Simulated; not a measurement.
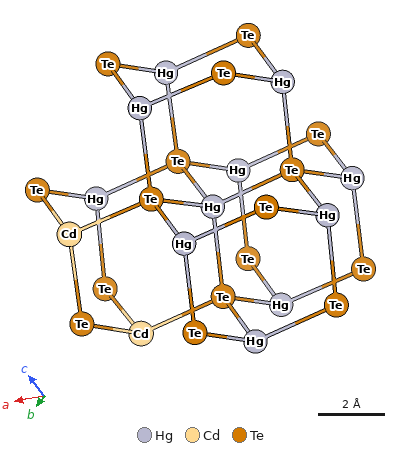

Crystalline Hg$_{52}$Cd$_{12}$Te$_{64}$ (a generated structure, set up in P1), before the relaxation. The picture is a ball-and-stick view of the atoms within 5.8 Å of the atom that moves most (axes of the cell of the calculation), seen from a free direction.

Level of theory: DFT, PBEsol, PAW, plane waves.

Settings: plane-wave cutoff 420 eV; k-point mesh 1 × 1 × 1; mesh shifted by (0.5, 0.5, 0.5); no spin polarisation; cell relaxed at fixed shape; force threshold 0.03 eV/Å; at most 80 steps.

```
Hg Cd Te
1.0
     0.00000   13.01246   13.01246
    13.01246    0.00000   13.01246
    13.01246   13.01246    0.00000
Hg Cd Te
52 12 64
Direct
  0.99867 0.00060 0.00054
  0.50423 0.99799 0.99905
  0.99687 0.50050 0.99955
  0.00118 0.99770 0.50053
  0.50116 0.50129 0.99846
  0.50059 0.00038 0.49921
  0.00116 0.50048 0.49695
  0.25235 0.74795 0.25005
  0.25319 0.24875 0.74733
  0.50332 0.50027 0.49799
  0.74791 0.75188 0.24965
  0.75210 0.24997 0.74944
  0.24971 0.75035 0.74963
  0.24967 0.25188 0.99991
  0.74679 0.25275 0.00023
  0.00028 0.49930 0.25207
  0.24928 0.74906 0.99954
  0.99978 0.99861 0.75209
  0.25029 0.24997 0.50093
  0.49994 0.50114 0.24858
  0.74595 0.75399 0.00005
  0.50062 0.00007 0.74941
  0.00053 0.50068 0.74961
  0.50399 0.49691 0.74945
  0.75084 0.74983 0.50109
  0.99779 0.25255 0.99966
  0.49628 0.25108 0.00102
  0.75076 0.00101 0.24890
  0.00168 0.74866 0.99909
  0.00083 0.25102 0.49941
  0.24917 0.49815 0.25343
  0.50158 0.75040 0.99652
  0.25261 0.99870 0.74947
  0.74819 0.50297 0.24804
  0.74999 0.99954 0.75119
  0.99999 0.74815 0.49960
  0.49936 0.75094 0.50133
  0.75004 0.49895 0.75061
  0.25149 0.99881 0.99990
  0.75181 0.99846 0.99954
  0.00145 0.24962 0.24969
  0.25192 0.99929 0.49795
  0.50245 0.24919 0.24994
  0.74933 0.49833 0.00044
  0.74975 0.99789 0.50190
  0.00037 0.75022 0.24978
  0.99673 0.25209 0.75011
  0.24760 0.50057 0.49925
  0.49959 0.74838 0.25255
  0.49968 0.24981 0.75069
  0.74982 0.49912 0.49919
  0.99989 0.75054 0.74910
  0.24850 0.24959 0.24979
  0.74973 0.24938 0.24977
  0.75052 0.75177 0.74943
  0.99923 0.00028 0.25018
  0.50207 0.99961 0.24910
  0.74864 0.24748 0.50284
  0.24965 0.75055 0.49843
  0.25055 0.00002 0.24915
  0.50162 0.24927 0.50059
  0.25000 0.50024 0.74769
  0.25035 0.50011 0.00135
  0.50062 0.75262 0.74856
  0.06278 0.06275 0.06349
  0.56220 0.06359 0.06308
  0.06310 0.56387 0.06150
  0.06342 0.06305 0.56123
  0.31216 0.31234 0.31379
  0.56227 0.56227 0.06313
  0.56143 0.06199 0.56442
  0.81217 0.31101 0.31363
  0.06458 0.56294 0.56175
  0.31354 0.81157 0.31415
  0.31685 0.31276 0.81125
  0.56337 0.56263 0.56134
  0.81405 0.81129 0.31405
  0.81495 0.31035 0.81339
  0.31214 0.81252 0.81123
  0.81296 0.81404 0.81220
  0.06182 0.06208 0.31325
  0.31153 0.31275 0.06235
  0.56164 0.06162 0.31310
  0.81220 0.31531 0.06317
  0.06254 0.56202 0.31365
  0.31321 0.81238 0.06491
  0.06058 0.06398 0.81339
  0.31169 0.31231 0.56286
  0.56274 0.56138 0.31401
  0.81260 0.81239 0.06194
  0.56223 0.06247 0.81208
  0.81304 0.31464 0.56188
  0.06096 0.56289 0.81143
  0.31087 0.81089 0.56508
  0.56250 0.56546 0.81080
  0.81263 0.81289 0.56295
  0.06189 0.31137 0.06318
  0.31364 0.06218 0.31275
  0.56416 0.31273 0.06138
  0.81353 0.06219 0.31367
  0.06442 0.81244 0.06287
  0.06701 0.31153 0.56180
  0.31553 0.56224 0.31057
  0.56562 0.81351 0.06015
  0.31136 0.06394 0.81397
  0.56390 0.31089 0.56302
  0.81029 0.56313 0.31135
  0.81260 0.06341 0.81214
  0.06172 0.81100 0.56479
  0.31075 0.56239 0.81294
  0.56155 0.81165 0.56366
  0.81288 0.56202 0.81008
  0.31160 0.06193 0.06198
  0.81409 0.06099 0.06029
  0.06119 0.31223 0.31286
  0.31266 0.56223 0.06501
  0.31052 0.06227 0.56446
  0.56237 0.31174 0.31265
  0.81288 0.56071 0.06354
  0.80988 0.06459 0.56325
  0.06300 0.81166 0.31499
  0.06249 0.31002 0.81413
  0.31465 0.56043 0.56134
  0.55949 0.81372 0.31440
  0.56533 0.31107 0.81130
  0.81439 0.56129 0.56036
  0.06374 0.81177 0.81314
  0.56201 0.81080 0.81495
```

Where does the relaxation end?

Answer. Over 4 geometry steps the energy falls by 4.3 meV per atom. The largest force component goes from 0.7 to 0.011 eV/Å. Pressure: 0.06 GPa at the start and −0.01 GPa at the end. Hg3 moves most: 0.076 Å along [3 0 1]. Largest moves by element: Hg 0.076 Å, Te 0.073 Å, Cd 0.057 Å. The cell stays as it was. Among the contacts that change: Hg21–Te119 2.904 → 2.825 Å, Hg3–Te67 2.878 → 2.801 Å, Hg44–Te84 2.751 → 2.822 Å, Hg34–Te72 2.885 → 2.828 Å. Among the angles between lasting bonds that change: Hg3–Te119–Hg34 111.4° → 108.8°, Hg3–Te97–Hg26 107.6° → 109.8°. The space group stays P1 (No. 1). The run took 17 s on 1 × NVIDIA GB200 with 8 threads of Arm Neoverse-V2, peak memory 3.7 GiB.

After the run, drawn alike:

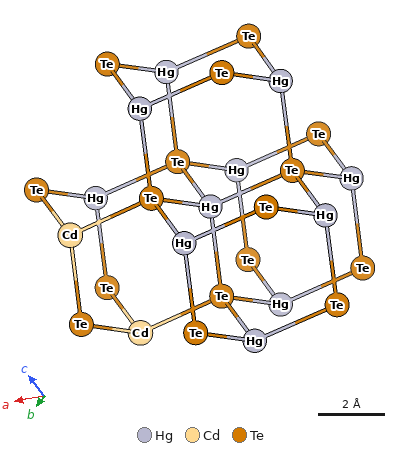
